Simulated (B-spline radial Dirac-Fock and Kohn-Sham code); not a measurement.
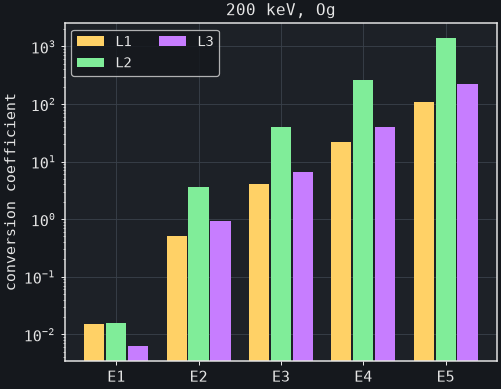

Fig. 1. Internal conversion coefficients by shell for electric multipoles at a transition energy of 200 keV (K and L shells). The figure is for oganesson (Z = 118). Computed with a B-spline radial atomic code: a Dirac–Hartree–Slater potential of the neutral atom, no hole, surface-current nucleus.

Describe what the figure shows.

The shells shown sum to 0.0367 (E1), 5.01 (E2), 49.9 (E3), 319 (E4), 1720 (E5). The largest bar is L2 for E1, L2 for E2, L2 for E3, L2 for E4, L2 for E5. The K shell is closed at this energy.
